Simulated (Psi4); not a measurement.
# SiO2 (silicon dioxide molecule), step by step

We compute a geometry optimisation (HF/6-31+G*), then vibrational wavenumbers (HF/6-31+G*), then a single-point energy (FNO-CCSD(T)/cc-pVTZ) of SiO2 (silicon dioxide molecule). 

The calculation is run with Psi4 1.11.

## Step 1: The structure to begin with

SiO2 has 3 atoms, charge 0, and is taken as a singlet. SMILES: `O=[Si]=O`. All atoms were displaced at random from a relaxed shape. The run starts from this shape.

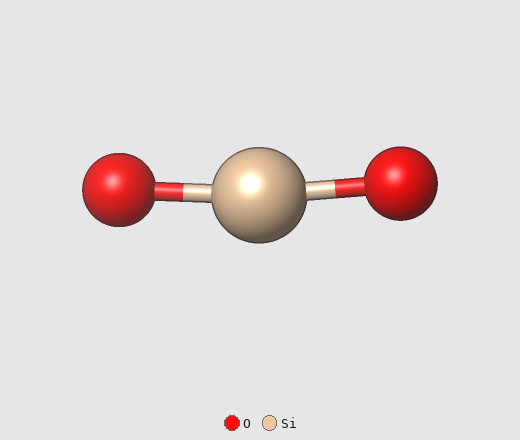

Viewed from a chosen angle; oxygen red, silicon light orange.

## Step 2: A structure relaxation at HF/6-31+G(d) (density fitting, Cartesian functions) (run 1)

Contents of o2si.dat:

```
memory 1.6 GB

molecule system {
  0 1
  O      0.580579     1.251826     0.532978
  Si    -0.039805     0.046456    -0.055421
  O     -0.692267    -1.232819    -0.470434
}

set {
  basis 6-31+G*
  geom_maxiter 60
}

optimize("hf")
```

On the command line:

```bash
$ psi4 -i o2si.dat -o o2si.out -n 1
```

o2si.out:

```text
Psi4 1.11 release

gradient() will perform analytic gradient computation.

   => Loading Basis Set <=

    Name: 6-31+G*
    Role: ORBITAL
    Keyword: BASIS

         ---------------------------------------------------------
                                   SCF
                              RHF Reference
                        1 Threads,   1525 MiB Core
         ---------------------------------------------------------

  ==> Geometry <==

    Molecular point group: cs
    Full point group: Cs

    Geometry (in Angstrom), charge = 0, multiplicity = 1:

       Center              X                  Y                   Z               Mass
    ------------   -----------------  -----------------  -----------------  -----------------
         O           -1.377026871280    -0.542327220039     0.000000000000    15.994914619570
         SI          -0.021457223231     0.046262158769     0.000000000000    27.976926534650
         O            1.414557997407     0.461409437856     0.000000000000    15.994914619570

  Running in cs symmetry.

  Rotational constants: A =    124.59053  B =      0.23952  C =      0.23906 [cm^-1]
  Rotational constants: A = 3735129.99361  B =   7180.49742  C =   7166.71996 [MHz]
  Nuclear repulsion =   91.169630429656692

  Charge       = 0
  Multiplicity = 1
  Electrons    = 30
  Nalpha       = 15
  Nbeta        = 15

  ==> Algorithm <==

  SCF Algorithm Type is DF.
  DIIS enabled.
  MOM disabled.
  Fractional occupation disabled.
  Guess Type is SAD.
  Energy threshold   = 1.00e-08
  Density threshold  = 1.00e-08
  Integral threshold = 1.00e-12

  ==> Primary Basis <==

  Basis Set: 6-31+G*
    Blend: 6-31+G*
    Number of shells: 26
    Number of basis functions: 61
    Number of Cartesian functions: 61
    Spherical Harmonics?: false
    Max angular momentum: 2

   => Loading Basis Set <=

    Name: (6-31+G* AUX)
    Role: JKFIT
    Keyword: DF_BASIS_SCF

  ==> Integral Setup <==

  DFHelper Memory: AOs need 0.012 GiB; user supplied 1.118 GiB.
  SCF_SUBTYPE=INCORE selected. In-core MEM_DF algorithm will be used.
  Using in-core AOs.

  ==> MemDFJK: Density-Fitted J/K Matrices <==

    J tasked:                   Yes
    K tasked:                   Yes
    wK tasked:                   No
    Memory [MiB]:              1144
    Algorithm:                 Core
    Schwarz Cutoff:           1E-12
    Mask sparsity (%):       0.2687
    Fitting Condition:        1E-10

   => Auxiliary Basis Set <=

  Basis Set: (6-31+G* AUX)
    Blend: HEAVY-AUG-CC-PVDZ-JKFIT
    Number of shells: 96
    Number of basis functions: 352
    Number of Cartesian functions: 352
    Spherical Harmonics?: false
    Max angular momentum: 3

  Minimum eigenvalue in the overlap matrix is 1.5283879667E-04.
  Reciprocal condition number of the overlap matrix is 2.1146638520E-05.
    Using symmetric orthogonalization.

  ==> Pre-Iterations <==

  SCF Guess: Superposition of Atomic Densities via on-the-fly atomic UHF (no occupation information).

   -------------------------
    Irrep   Nso     Nmo
   -------------------------
     A'        45      45
     A"        16      16
   -------------------------
    Total      61      61
   -------------------------

  ==> Iterations <==

                           Total Energy        Delta E     RMS |[F,P]|

   @DF-RHF iter SAD:  -437.52061626060822   -4.37521e+02   0.00000e+00
   @DF-RHF iter   1:  -438.38939183025843   -8.68776e-01   1.60250e-02 DIIS/ADIIS
   @DF-RHF iter   2:  -438.44155296912442   -5.21611e-02   1.47396e-02 DIIS/ADIIS
   @DF-RHF iter   3:  -438.62874163362670   -1.87189e-01   4.45407e-04 DIIS/ADIIS
   @DF-RHF iter   4:  -438.62902830836447   -2.86675e-04   1.13168e-04 DIIS/ADIIS
   @DF-RHF iter   5:  -438.62904314804143   -1.48397e-05   6.84483e-05 DIIS
   @DF-RHF iter   6:  -438.62904884691142   -5.69887e-06   1.38995e-05 DIIS
   @DF-RHF iter   7:  -438.62904971638960   -8.69478e-07   3.73957e-06 DIIS
   @DF-RHF iter   8:  -438.62904978727715   -7.08876e-08   9.31631e-07 DIIS
   @DF-RHF iter   9:  -438.62904979164716   -4.37001e-09   2.82413e-07 DIIS
   @DF-RHF iter  10:  -438.62904979207423   -4.27065e-10   1.06758e-07 DIIS
   @DF-RHF iter  11:  -438.62904979214920   -7.49765e-11   2.31281e-08 DIIS
   @DF-RHF iter  12:  -438.62904979215239   -3.18323e-12   5.51525e-09 DIIS
  Energy and wave function converged.

  ==> Post-Iterations <==

    Orbital Energies [Eh]
    ---------------------

    Doubly Occupied:

       1Ap   -68.879868     2Ap   -20.599225     3Ap   -20.599072
       4Ap    -6.238253     1App   -4.344586     5Ap    -4.344574
       6Ap    -4.343219     7Ap    -1.340742     8Ap    -1.309251
       9Ap    -0.656641    10Ap    -0.574343     2App   -0.559504
      11Ap    -0.559429     3App   -0.515426    12Ap    -0.515109

    Virtual:

      13Ap    -0.016494     4App    0.056674    14Ap     0.058363
      15Ap     0.086338    16Ap     0.108829     5App    0.135497
      17Ap     0.144537    18Ap     0.260914    19Ap     0.279547
[... 11 lines of this table left out ...]
      42Ap     3.255258    43Ap     3.336707    44Ap     4.459584
      45Ap     4.535223

    Final Occupation by Irrep:
             Ap   App
    DOCC [    12,    3 ]
    NA   [    12,    3 ]
    NB   [    12,    3 ]

  @DF-RHF Final Energy:  -438.62904979215239

   => Energetics <=

    Nuclear Repulsion Energy =             91.1696304296566922
    One-Electron Energy =                -788.8388786738149747
    Two-Electron Energy =                 259.0401984520059386
    Total Energy =                       -438.6290497921523865

Computation Completed

Properties will be evaluated at   0.000000,   0.000000,   0.000000 [a0]

[... 9 lines left out ...]
 Dipole X            :         -0.1210289           -0.0002875           -0.1213164
[... 178 lines left out ...]
                           Total Energy        Delta E     RMS |[F,P]|
[... 3 lines left out ...]
   @DF-RHF iter   2:  -438.62978715665776   -9.48119e-05   1.81574e-04 DIIS/ADIIS
[... 2 lines left out ...]
   @DF-RHF iter   5:  -438.62983238189844   -1.23587e-06   8.64856e-06 DIIS
[... 2 lines left out ...]
   @DF-RHF iter   8:  -438.62983261055376   -3.30920e-09   2.48464e-07 DIIS
[... 2 lines left out ...]
   @DF-RHF iter  11:  -438.62983261097753   -8.52651e-13   2.62115e-09 DIIS
[... 10 lines left out ...]
  @DF-RHF Final Energy:  -438.62983261097753
[... 5 lines left out ...]
    Two-Electron Energy =                 259.0523953172350389
[... 16 lines left out ...]
 Dipole Y            :          0.1470471            0.0003556            0.1474027
[... 78 lines left out ...]
	Measures of convergence in internal coordinates in au.
[... 71 lines left out ...]
                           Total Energy        Delta E     RMS |[F,P]|
[... 3 lines left out ...]
   @DF-RHF iter   2:  -438.62999911443728   -2.08620e-05   5.42877e-05 DIIS
[... 2 lines left out ...]
   @DF-RHF iter   5:  -438.63000587755181   -1.96628e-07   2.55534e-06 DIIS
[... 2 lines left out ...]
   @DF-RHF iter   8:  -438.63000589708884   -1.61094e-10   5.40558e-08 DIIS
[... 2 lines left out ...]
  Energy and wave function converged.
[... 13 lines left out ...]
    Nuclear Repulsion Energy =             91.1965440735473010
[... 2 lines left out ...]
    Total Energy =                       -438.6300058971070257
[... 16 lines left out ...]
 Dipole Z            :          0.0000000            0.0000000            0.0000000
[... 82 lines left out ...]
	   Step    Total Energy     Delta E     Max Force     RMS Force      Max Disp      RMS Disp
[... 68 lines left out ...]
   @DF-RHF iter   0:  -438.62619244174255   -4.38626e+02   1.10471e-03
[... 2 lines left out ...]
   @DF-RHF iter   3:  -438.63009057494401   -7.06062e-06   3.59168e-05 DIIS
[... 2 lines left out ...]
   @DF-RHF iter   6:  -438.63009374883660   -1.52357e-08   7.82621e-07 DIIS
[... 2 lines left out ...]
   @DF-RHF iter   9:  -438.63009374975104   -6.42331e-12   6.97998e-09 DIIS
[... 10 lines left out ...]
  @DF-RHF Final Energy:  -438.63009374975104
[... 5 lines left out ...]
    Two-Electron Energy =                 259.0691632817863592
[... 16 lines left out ...]
 Dipole Y            :          0.0070851            0.0000170            0.0071021
[... 78 lines left out ...]
	Measures of convergence in internal coordinates in au.
[... 82 lines left out ...]
                           Total Energy        Delta E     RMS |[F,P]|
[... 3 lines left out ...]
   @DF-RHF iter   2:  -438.45101960685753   -1.39324e-01   1.41630e-02 DIIS/ADIIS
[... 2 lines left out ...]
   @DF-RHF iter   5:  -438.62976671103911   -1.36297e-03   1.93117e-04 DIIS/ADIIS
[... 2 lines left out ...]
   @DF-RHF iter   8:  -438.63009397848850   -9.55385e-06   9.30224e-06 DIIS
[... 2 lines left out ...]
   @DF-RHF iter  11:  -438.63009436628988   -9.58210e-10   1.14706e-07 DIIS
[... 2 lines left out ...]
  Energy and wave function converged.
[... 1 line left out ...]
  ==> Post-Iterations <==

    Orbital Energies [Eh]
    ---------------------

    Doubly Occupied:

       1Ap   -68.879631     2Ap   -20.599107     3Ap   -20.599091
       4Ap    -6.238086     5Ap    -4.344440     1App   -4.344440
       6Ap    -4.343076     7Ap    -1.340866     8Ap    -1.310016
       9Ap    -0.656744    10Ap    -0.574683     2App   -0.559574
      11Ap    -0.559574     3App   -0.515859    12Ap    -0.515859

    Virtual:

      13Ap    -0.013612     4App    0.056950    14Ap     0.056950
      15Ap     0.086346    16Ap     0.114987     5App    0.136084
      17Ap     0.136084    18Ap     0.260916    19Ap     0.280719
[... 11 lines of this table left out ...]
      42Ap     3.251607    43Ap     3.343820    44Ap     4.462584
      45Ap     4.557061

    Final Occupation by Irrep:
             Ap   App
    DOCC [    12,    3 ]
    NA   [    12,    3 ]
    NB   [    12,    3 ]

  @DF-RHF Final Energy:  -438.63009436636446

   => Energetics <=

    Nuclear Repulsion Energy =             91.1978264507540075
    One-Electron Energy =                -788.8937539488433686
    Two-Electron Energy =                 259.0658331317248440
    Total Energy =                       -438.6300943663644603

Computation Completed

Properties will be evaluated at   0.000000,   0.000000,   0.000000 [a0]

Properties computed using the SCF density matrix

 Multipole Moments:

 ------------------------------------------------------------------------------------
     Multipole            Electronic (a.u.)      Nuclear  (a.u.)        Total (a.u.)
 ------------------------------------------------------------------------------------

 L = 1.  Multiply by 2.5417464519 to convert [e a0] to [Debye]
 Dipole X            :          0.0004448            0.0000011            0.0004458
 Dipole Y            :          0.0000000            0.0000000            0.0000000
 Dipole Z            :          0.0001028            0.0000002            0.0001030
 Magnitude           :                                                    0.0004576

 ------------------------------------------------------------------------------------

	total time  =          0 seconds =       0.00 minutes

         ------------------------------------------------------------
                                   SCF GRAD
         ------------------------------------------------------------

  ==> Geometry <==

    Molecular point group: cs
    Full point group: C1v

    Geometry (in Angstrom), charge = 0, multiplicity = 1:

       Center              X                  Y                   Z               Mass
    ------------   -----------------  -----------------  -----------------  -----------------
         O            0.000079904582     0.000000000000    -1.485459538812    15.994914619570
         SI           0.000079904582     0.000000000000     0.000016506605    27.976926534650
         O           -0.000219666793     0.000000000000     1.485430666881    15.994914619570

  Nuclear repulsion =   91.197826450754008

   => Auxiliary Basis Set <=

  Basis Set: (6-31+G* AUX)
    Blend: HEAVY-AUG-CC-PVDZ-JKFIT
    Number of shells: 96
    Number of basis functions: 352
    Number of Cartesian functions: 352
    Spherical Harmonics?: false
    Max angular momentum: 3

  -Total Gradient:
     Atom            X                  Y                   Z
    ------   -----------------  -----------------  -----------------
       1       -0.000007023761     0.000000000000    -0.000033487464
       2        0.000014041727     0.000000000000     0.000082809358
       3       -0.000007017965     0.000000000000    -0.000049321895

	total time  =          0 seconds =       0.00 minutes

    			-----------------------------------------

    			 OPTKING 3.0: for geometry optimizations

    			        with contributions from

    			-----------------------------------------

	                            ===> Fragment 1 <==

	 Z (Atomic Numbers)          Masses                          Geom
	       8.000000            15.994915          0.00015100  0.00000000 -2.80711170
	      14.000000            27.976927          0.00015100  0.00000000  0.00003119
	       8.000000            15.994915         -0.00041511  0.00000000  2.80705714

	 - Coordinate -           - BOHR/RAD -       - ANG/DEG -
	 R(1,2)           =         2.807143           1.485476
	 R(2,3)           =         2.807026           1.485414
	 L(1,2,3)         =         3.141391         179.988445
	 l(1,2,3)         =         3.141593         180.000000

	        --- Internal Coordinate Step in ANG or DEG, aJ/ANG or AJ/DEG ---
	-------------------------------------------------------------------------------
	           Coordinate      Previous         Force          Change          New
	           ----------      --------        ------          ------        ------
	               R(1,2)       1.48548       -0.00028       -0.00002       1.48545
	               R(2,3)       1.48541        0.00041        0.00003       1.48545
	             L(1,2,3)     179.98844        0.00000        0.01081     179.99925
	             l(1,2,3)     180.00000        0.00000        0.00000     180.00000
	-------------------------------------------------------------------------------

	                                 ==> Convergence Check <==

	Measures of convergence in internal coordinates in au.

	Criteria marked as inactive (o), active & met (*), and active & unmet ( ).

	----------------------------------------------------------------------------------------------
	   Step    Total Energy     Delta E     Max Force     RMS Force      Max Disp      RMS Disp
	----------------------------------------------------------------------------------------------
	  Convergence Criteria     1.00e-06 *    3.00e-04 *             o    1.20e-03 *             o
	----------------------------------------------------------------------------------------------
	     4    -438.63009437   -6.17e-07 *    4.93e-05 *    3.14e-05 o    1.89e-04 *    1.01e-04 o  ~
	----------------------------------------------------------------------------------------------

Next Geometry in Ang
	Fragment 1 (Ang)

	    O   0.0001266009   0.0000000000  -1.4854564916
	   Si  -0.0000134869  -0.0000000000  -0.0000017387
	    O  -0.0001729716   0.0000000000   1.4854458650

    Final optimized geometry and variables:
    Molecular point group: cs
    Full point group: C1v

    Geometry (in Angstrom), charge = 0, multiplicity = 1:

    O            0.000079904582     0.000000000000    -1.485459538812
    SI           0.000079904582     0.000000000000     0.000016506605
    O           -0.000219666793     0.000000000000     1.485430666881

    Psi4 run time: 0:00:03.99

[set-up sections that repeat, and orbital energies of the middle runs, are left out above]
```

The script printed:

```text
Optimizer: Optimization complete!
```

It took 5.7 s on 1 thread of AMD EPYC 7B13 (Zen 3), shared host; peak memory 0.23 GiB.

The path in brief:

| step | energy from the first frame kept (eV) | largest force (eV/Å) |
| --- | --- | --- |
| 0 | 0.0000 | 1.2717 |
| 1 | -0.0213 | 0.3128 |
| 2 | -0.0260 | 0.1557 |
| 3 | -0.0284 | 0.0261 |
| 4 | -0.0284 | 0.0043 |

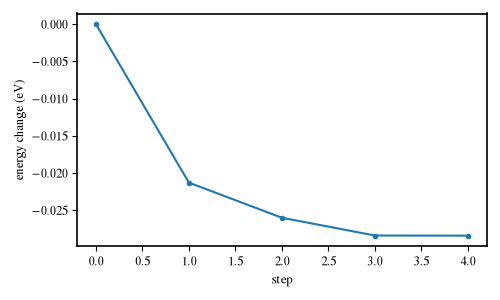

Energy along the run.

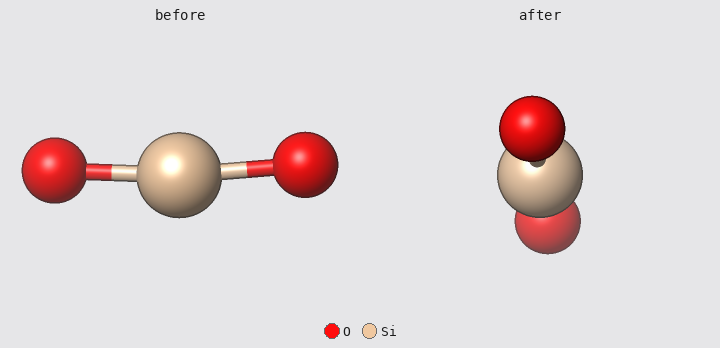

Before and after, at one scale.

After the run. Bond lengths: O1–Si2 1.485 Å, Si2–O3 1.485 Å. Angles: O1–Si2–O3 180.0°.

[end of part 1 of 2]
